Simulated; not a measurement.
**SnO: frequency calculation**

SnO (tin(ii) oxide), computed with PBE/def2-SVP, RKS, core potentials def2-SVP.

The geometry was optimised with PBE/def2-SVP. Figures and captions count atoms from 1; the log counts them from 0 in places.

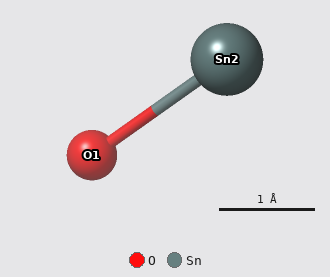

**Figure 1.** The input geometry (ball-and-stick view, seen at an oblique angle; atoms are numbered from 1 in the order of the input). Sticks mark near contacts. Bond lengths as drawn: O–Sn 1.87 Å.

### Summary

| quantity | value |
| --- | --- |
| outcome | converged |
| total energy | −289.376891 hartree |
| basis functions | 40 |
| largest force | 0.001 eV/Å |
| zero-point energy | 0.001806 hartree |
| dipole moment | 3.50 D |
| wavenumbers, lowest and highest | 793 cm⁻¹ |
| hardware | 1 thread of Arm Neoverse V1, 24 GiB of memory available, shared host |
| wall time | 5.4 s |
| peak memory | 0.083 GiB |

### The input
```yaml
crystal:
  periodic: [false, false, false]
  atoms:
    - symbol: O
      position_ang: [-0.000000, 0.000000, -0.032902]
    - symbol: Sn
      position_ang: [0.000000, -0.000000, 1.836482]
basis:
  gaussian:
    orbitals: def2-SVP
hamiltonian:
  xc: pbe
phonons:
  temperatures: {t_min: 298.15, t_max: 298.15, t_step: 1}
```

Launch command:
```bash
dft run job.yaml --threads 1 --pin off --max-ram 3480MiB --events-out events.jsonl --progress --plain --runs-dir runs
```

### Log
```
Functional definition: PBE
  name "PBE"
  parameter kappa = 0.804
  parameter beta = 0.06672455060314922
  exchange = pbe_x(kappa = kappa, mu = beta*pi^2/3)
  correlation = pbe_c(beta = beta)
434 factors; their error is unknown
mean field evaluation 1: about -7860.3952 eV, gradient 7.7e1 eV
mean field evaluation 2: about -7664.2652 eV, gradient 1.9e2 eV
mean field evaluation 4: about -7869.3360 eV, gradient 4.6e1 eV
mean field evaluation 8: about -7874.3525 eV, gradient 1.5e-1 eV
mean field evaluation 16: about -7874.3463 eV, gradient 5.0e-5 eV
mean field -7874.34633090 eV, -289.3768902369 hartree, gradient 5.0e-5 eV, S^2 0.000000; 0 other end points of the search recorded, 0 dependent functions left out
the calculation of the forces begins
reference -7874.34635629 eV, -289.3768911701 hartree; 15, 15 occupied and 25, 25 virtual orbitals, 434 factors
these checks for a lower state are left out or cut short: stability, starts, cluster_reference, orbital_swaps, neighbouring_geometries, increment
434 factors; their error is unknown
mean field -7874.34633090 eV, -289.3768902368 hartree, gradient 3.0e-7 eV, S^2 0.000000; 0 other end points of the search recorded, 0 dependent functions left out
the calculation of the forces begins
reference -7874.34635629 eV, -289.3768911700 hartree; 15, 15 occupied and 25, 25 virtual orbitals, 434 factors
these checks for a lower state are left out or cut short: stability, starts, cluster_reference, orbital_swaps, neighbouring_geometries, increment
434 factors; their error is unknown
mean field -7874.34633090 eV, -289.3768902368 hartree, gradient 3.0e-7 eV, S^2 0.000000; 0 other end points of the search recorded, 0 dependent functions left out
the calculation of the forces begins
reference -7874.34635629 eV, -289.3768911700 hartree; 15, 15 occupied and 25, 25 virtual orbitals, 434 factors
these checks for a lower state are left out or cut short: stability, starts, cluster_reference, orbital_swaps, neighbouring_geometries, increment
434 factors; their error is unknown
mean field evaluation 32: about -7874.3526 eV, gradient 7.5e-2 eV
mean field -7874.34633090 eV, -289.3768902368 hartree, gradient 3.0e-7 eV, S^2 0.000000; 0 other end points of the search recorded, 0 dependent functions left out
the calculation of the forces begins
reference -7874.34635629 eV, -289.3768911700 hartree; 15, 15 occupied and 25, 25 virtual orbitals, 434 factors
these checks for a lower state are left out or cut short: stability, starts, cluster_reference, orbital_swaps, neighbouring_geometries, increment
434 factors; their error is unknown
mean field -7874.34633090 eV, -289.3768902368 hartree, gradient 3.0e-7 eV, S^2 0.000000; 0 other end points of the search recorded, 0 dependent functions left out
the calculation of the forces begins
reference -7874.34635629 eV, -289.3768911700 hartree; 15, 15 occupied and 25, 25 virtual orbitals, 434 factors
these checks for a lower state are left out or cut short: stability, starts, cluster_reference, orbital_swaps, neighbouring_geometries, increment
434 factors; their error is unknown
mean field -7874.34623167 eV, -289.3768865904 hartree, gradient 2.1e-6 eV, S^2 0.000000; 0 other end points of the search recorded, 0 dependent functions left out
the calculation of the forces begins
reference -7874.34625707 eV, -289.3768875238 hartree; 15, 15 occupied and 25, 25 virtual orbitals, 434 factors
these checks for a lower state are left out or cut short: stability, starts, cluster_reference, orbital_swaps, neighbouring_geometries, increment
434 factors; their error is unknown
mean field -7874.34622645 eV, -289.3768863986 hartree, gradient 2.1e-6 eV, S^2 0.000000; 0 other end points of the search recorded, 0 dependent functions left out
the calculation of the forces begins
reference -7874.34625184 eV, -289.3768873315 hartree; 15, 15 occupied and 25, 25 virtual orbitals, 434 factors
these checks for a lower state are left out or cut short: stability, starts, cluster_reference, orbital_swaps, neighbouring_geometries, increment
434 factors; their error is unknown
mean field evaluation 64: about -7874.3463 eV, gradient 5.7e-5 eV
mean field -7874.34633090 eV, -289.3768902368 hartree, gradient 3.0e-7 eV, S^2 0.000000; 0 other end points of the search recorded, 0 dependent functions left out
the calculation of the forces begins
reference -7874.34635629 eV, -289.3768911700 hartree; 15, 15 occupied and 25, 25 virtual orbitals, 434 factors
these checks for a lower state are left out or cut short: stability, starts, cluster_reference, orbital_swaps, neighbouring_geometries, increment
434 factors; their error is unknown
mean field -7874.34633090 eV, -289.3768902368 hartree, gradient 3.0e-7 eV, S^2 0.000000; 0 other end points of the search recorded, 0 dependent functions left out
the calculation of the forces begins
reference -7874.34635629 eV, -289.3768911700 hartree; 15, 15 occupied and 25, 25 virtual orbitals, 434 factors
these checks for a lower state are left out or cut short: stability, starts, cluster_reference, orbital_swaps, neighbouring_geometries, increment
434 factors; their error is unknown
mean field -7874.34633090 eV, -289.3768902368 hartree, gradient 3.0e-7 eV, S^2 0.000000; 0 other end points of the search recorded, 0 dependent functions left out
the calculation of the forces begins
reference -7874.34635629 eV, -289.3768911700 hartree; 15, 15 occupied and 25, 25 virtual orbitals, 434 factors
these checks for a lower state are left out or cut short: stability, starts, cluster_reference, orbital_swaps, neighbouring_geometries, increment
434 factors; their error is unknown
mean field -7874.34633090 eV, -289.3768902368 hartree, gradient 3.0e-7 eV, S^2 0.000000; 0 other end points of the search recorded, 0 dependent functions left out
the calculation of the forces begins
reference -7874.34635629 eV, -289.3768911700 hartree; 15, 15 occupied and 25, 25 virtual orbitals, 434 factors
these checks for a lower state are left out or cut short: stability, starts, cluster_reference, orbital_swaps, neighbouring_geometries, increment
434 factors; their error is unknown
mean field evaluation 96: about -7874.3462 eV, gradient 2.1e-6 eV
mean field -7874.34622645 eV, -289.3768863986 hartree, gradient 2.1e-6 eV, S^2 0.000000; 0 other end points of the search recorded, 0 dependent functions left out
the calculation of the forces begins
reference -7874.34625184 eV, -289.3768873315 hartree; 15, 15 occupied and 25, 25 virtual orbitals, 434 factors
these checks for a lower state are left out or cut short: stability, starts, cluster_reference, orbital_swaps, neighbouring_geometries, increment
434 factors; their error is unknown
mean field -7874.34623167 eV, -289.3768865904 hartree, gradient 2.1e-6 eV, S^2 0.000000; 0 other end points of the search recorded, 0 dependent functions left out
the calculation of the forces begins
reference -7874.34625707 eV, -289.3768875238 hartree; 15, 15 occupied and 25, 25 virtual orbitals, 434 factors
Total energy: -7874.34635629 eV, -289.3768911701 hartree
Atom 0 at     0.000000     0.000000    -0.032902 Å, force     0.000000     0.000000     0.001205 eV/Å
Atom 1 at     0.000000     0.000000     1.836482 Å, force    -0.000000    -0.000000    -0.001205 eV/Å
Dipole moment:     0.000000     0.000000     0.727776 e Å
Vibrations: 792.80 cm⁻¹, zero-point energy 0.049148 eV
```

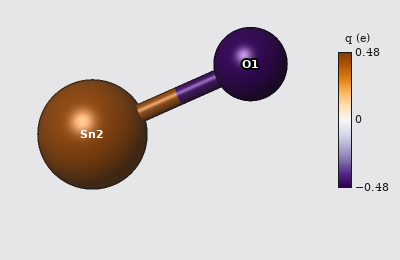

**Figure 2.** Mulliken charges, as the colour of each atom (ball-and-stick view, seen at an oblique angle; atoms are numbered from 1 in the order of the input). By element: O −0.46 and Sn +0.46 e.
